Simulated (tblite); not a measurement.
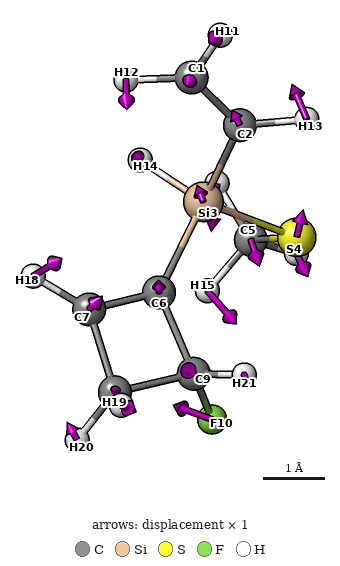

A relaxation of C$_{7}$H$_{11}$FSSi. The starting structure is drawn; purple arrows show the displacements, at their true length. The two geometries are superimposed by the best rigid fit.

A ball-and-stick model, seen from a free direction.

These are results of tblite 0.8.0, GFN2-xTB geometry optimisation, gas phase, not measurements. 

Q: What happened in the run?

A: The largest move after the best rigid fit is that of an H atom, 0.99 Å. Largest moves by element: H 0.99 Å, F 0.92 Å, C 0.58 Å, S 0.49 Å, Si 0.34 Å. Some distances before and after: C–C 1.490 → 1.546 Å, C–C 1.476 → 1.519 Å, C–C 1.464 → 1.500 Å, C–H 1.128 → 1.093 Å. Among the angles between lasting bonds that change: C–Si–H 105.1° → 114.0°, C–Si–S 111.6° → 104.5°, C–C–H 109.6° → 116.2°. Among other motions, torsion angles change about S–Si by about 30°, C–Si by about 30°, C–Si by about 25°. Over 189 geometry steps the energy falls by 12.6 kcal/mol. The run took 3.1 s on 1 thread of Intel(R) Xeon(R) Processor @ 2.70GHz, on a shared host.
